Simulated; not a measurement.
## Density-of-states calculation of GdB2 (part 1 of 2)

The run: density-of-states calculation of GdB2 (P6/mmm, 3 atoms in the cell). Method and program: DFT PBE+U by linear response, scalar-relativistic, plane waves, PAW, spin-polarised.

It belongs to a series of runs on one base structure; here: U by linear-response. Figures and captions count atoms from 1; the log counts them from 0 in places.

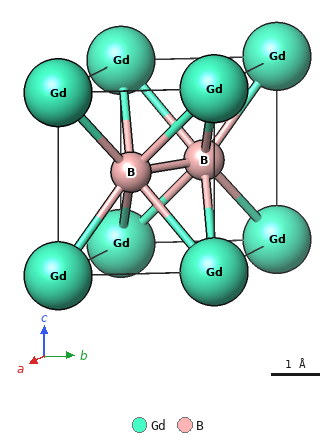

**Figure 1.** The input geometry (ball-and-stick view of the cell of the calculation, seen slightly off an axis). Near neighbours in the crystal (not all of them lie inside the picture): Gd has 12 B at 2.75 Å; B has 3 B at 1.91 Å and 6 Gd at 2.75 Å.

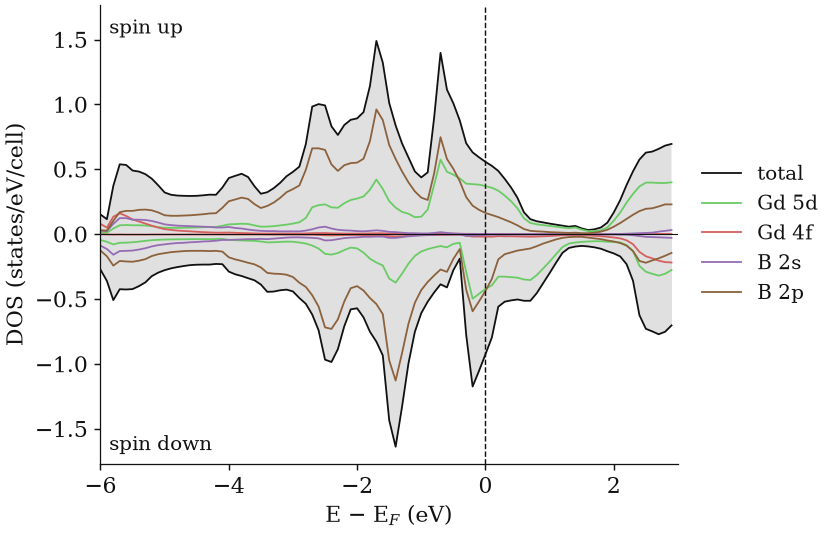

**Figure 2.** Density of states (projected on Löwdin-orthogonalised atomic shells), with energies from the Fermi level. There are states at the Fermi level: a metal at this level of theory.

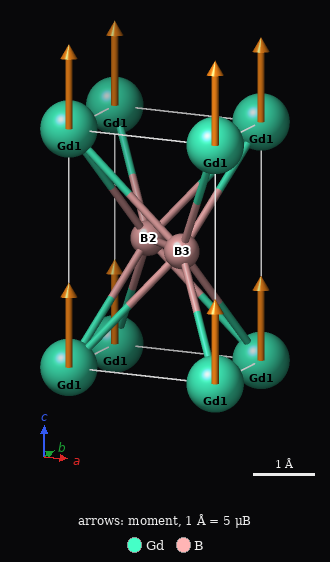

**Figure 3.** Magnetic moments of the sites as orange arrows (ball-and-stick view of the cell of the calculation, seen slightly off an axis; atoms are numbered from 1 in the order of the input); small moments hardly show. The run is collinear, so the axis drawn is arbitrary. Site moments: Gd1 (7.05 μB). They are counted near the atoms and needn't add up to the moment of the cell.

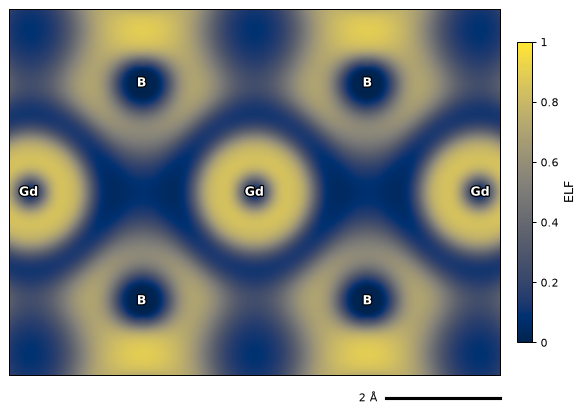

**Figure 4.** Electron localisation function on the (110) plane of the conventional cell. The plane passes through Gd and B nuclei. Gd–B (2.75 Å): the ELF peaks at about 0.60 in the valence shell of B, 0.8 Å from its nucleus, and drops to about 0.10 between the two atoms; no shared pair; the contact is polar. The strong features right at Gd lie inside the PAW spheres (semicore, d or f shells) and say nothing about bonding. Core electrons are frozen (PAW), so the fields are smoothed inside the atomic spheres.

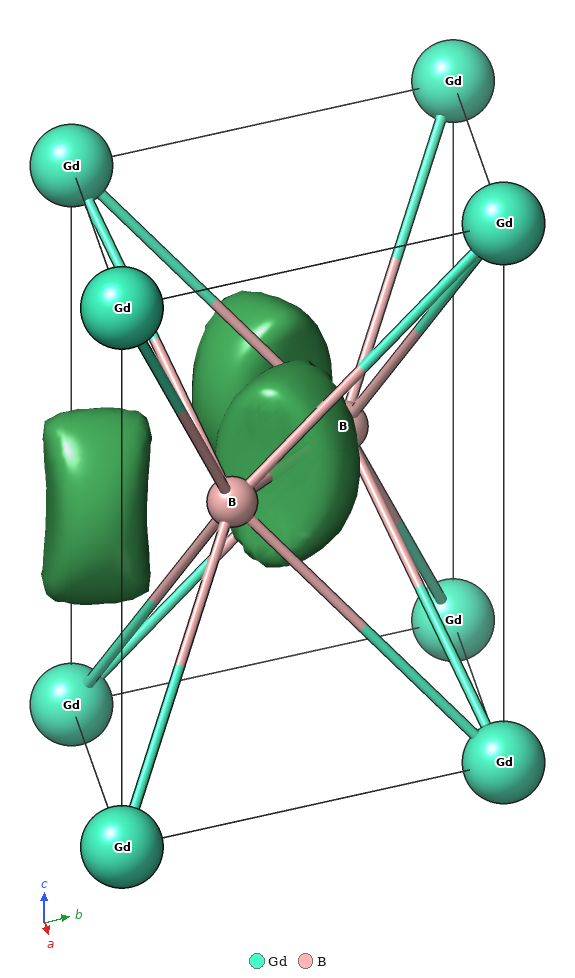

**Figure 5.** Isosurface of the electron localisation function at 0.75 (green), seen at an oblique angle. Only the valence region is drawn (cores and ρ < 0.01 e/Å³ removed). Sticks mark near contacts. The outline is the cell set on symmetry axes. Along the contacts the grid gives the following. B–B (1.91 Å): the ELF peaks at about 0.90 between the atoms, which marks a covalent bond. Gd–B (2.75 Å): the ELF peaks at about 0.60 in the valence shell of B, 0.8 Å from its nucleus, and drops to about 0.10 between the two atoms; a polar contact without a shared pair, in a metal.

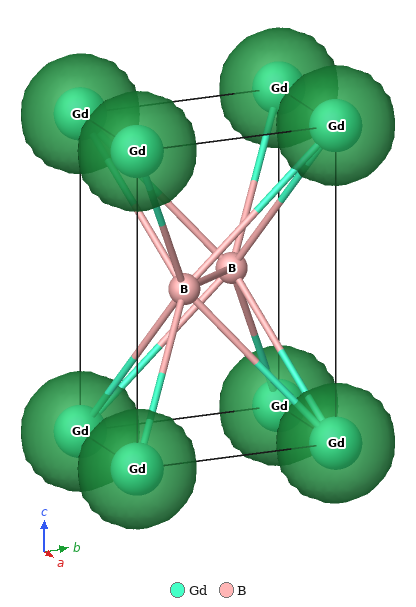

**Figure 6.** Isosurface of the magnetisation density (up minus down) at +0.8 e/Å³ (green), seen slightly off an axis. Sticks mark near contacts. The outline is the cell set on symmetry axes. The cell of the calculation (3 atoms) carries 7.3 μB net.

The input and output of the run follow.

### The input
```yaml
crystal:
  lattice:
    - [3.3061152013, 0.0, 0.0]
    - [-1.6530576006, 2.8631797522, 0.0]
    - [0.0, 0.0, 3.9571721614]
  atoms:
    - { symbol: Gd, position: [0.0, 0.0, 0.0], spin: 7.0 }
    - { symbol: B, position: [0.3333333333, 0.6666666667, 0.5] }
    - { symbol: B, position: [0.6666666667, 0.3333333333, 0.5] }
basis:
  ecutwfc: 420
  ecutrho_ratio: 4
kpoints:
  mp_grid: { grid: [8, 8, 6] }
hamiltonian:
  xc: pbe
  hubbard:
    sites: [{ species: Gd, l: f, u_eff: linear-response }]
    lr: { qmesh: [2, 2, 2] }
scf:
  occupations: { method: gaussian, width: 0.05 }
output:
  forces: true
  stress: true
  eigenvalues: true
  populations: true
  hubbard: { sites: [{ species: Gd, l: f }] }
  dos: { projected: true, de: 0.02 }
  write_density: true
  write_potential: true
  elf: true
  volumetric_format: npy
magnetization:
  spin_polarized: true
```

Launched with:
```bash
dft run input.yaml --threads 4 --pin off --max-ram 6144MiB --backend cpu --events-out ev --progress --plain --runs-dir out
```

### What the program printed
```
Warning: output.stress: scf.convergence.dr2_threshold = 1e-7 eV (the SCF's general default) is looser than the 3e-10 eV advised for a printed stress (1e-10 eV for each atom of the cell: 3). What an SCF threshold leaves in a stress goes as its square root, and in the free energy as the threshold itself, and one threshold admits the most on a small cell: of the crystals measured, under no hybrid functional and no lock of the moments, on runs that ended without the residual-converged pass, on stresses that held no estimate of that error, the worst erred by over 100 MPa in a component at 1e-7 eV an atom and by under 5 at 1e-10. Set scf.convergence.dr2_threshold to 3e-10 eV or tighter. The threshold is an SCF's pass mark: one that does not reach it within its budget of iterations ends unconverged, or closes short of it on a stop that the run arms, and scf.convergence.dr2_threshold's page says what that costs each kind of run
Gd: projections on atomic orbitals take those of the free atom [Kr 4d10] 4f7 5s2 5p6 5d1 6s2, of charge +0.00 (hamiltonian.pseudopotentials.projection_atoms); the dataset's partial waves leave at most 2.5e-4 of an orbital's norm unspanned inside its sphere
B: projections on atomic orbitals take those of the free atom [He] 2s2 2p1, of charge +0.00 (hamiltonian.pseudopotentials.projection_atoms); the dataset's partial waves leave at most 3.0e-9 of an orbital's norm unspanned inside its sphere
Engine: dft, aarch64-unknown-linux-gnu
Pseudopotentials: kind: paw
Pseudopotential: Gd, paw, valence charge 18, recommended cutoff 420 eV (normal), Gd.paw
Pseudopotential: B, paw, valence charge 3, recommended cutoff 420 eV (normal), B.paw
Functional definition: PBE
  parameter kappa = 0.804
  parameter beta = 0.06672455060314922
  exchange = pbe_x(kappa = kappa, mu = beta*pi^2/3)
  correlation = pbe_c(beta = beta)
davidson cushion auto → off  (block headroom 4 ≥ Hubbard manifold empty extent 4; pin scf.eigensolver.cushion to override)
LR-U cycle 1: input U_eff = [0.000] eV
Crystal: 3 atoms, lattice volume = 37.459 Å³
Basis set: ecut = 420 eV, 745 PW (Γ), exchange–correlation on 48×48×54 points (8 copies of the dense FFT grid, shifted against one another)
Bands: 20, of which v1, the nominal top of the filled ones, is band 12 counted from 1 (11 counted from 0)
Symmetry: 24 space group operations
Space group: P6/mmm (ITA 191), of the structure as read, at distance tolerance 3.3e-5 Å
Magnetic group: BNS 191.233 (UNI 1463), of the structure as read, at distance tolerance 3.3e-5 Å
k-points: 40 of 384
Non-local potential: Gd, projectors of the file, l = 0: 3, l = 1: 2, l = 2: 2, l = 3: 3
Non-local potential: B, projectors of the file, l = 0: 2, l = 1: 2, l = 2: 1
PAW form: soft (Blöchl's): semilocal exchange-correlation on the pseudo side does not see the compensation charge
PAW one-centre angular grid: Gd, 590 points (default); XC on 64 Gauss nodes
PAW one-centre angular grid: B, 110 points (default); XC on 64 Gauss nodes
Initial density: superposition of atomic densities (chi_scale 0.1, normalization cell, long waves kept (reshape's long-wave potential 0.00 eV rms))
Starting moments: Σ|m| = 7 μB on 1 of 3 sites
Initial wavefunctions: pseudopotential atomic-orbital guess
Functional: x = pbe(κ = 0.804, μ = 0.2195149727645171), c = pbe(β = 0.06672455060314922)
iter 1 solved again at ethr=5.91e-2 eV; its pass at ethr=1.00e-1 eV (dr2=1.42e1 eV) is discarded
```

The run behind this (3 atoms in its input) took 33 s of wall time on 4 threads of Arm Neoverse N1, with a peak memory of 0.59 GiB. The host was shared, and the program was a development build.
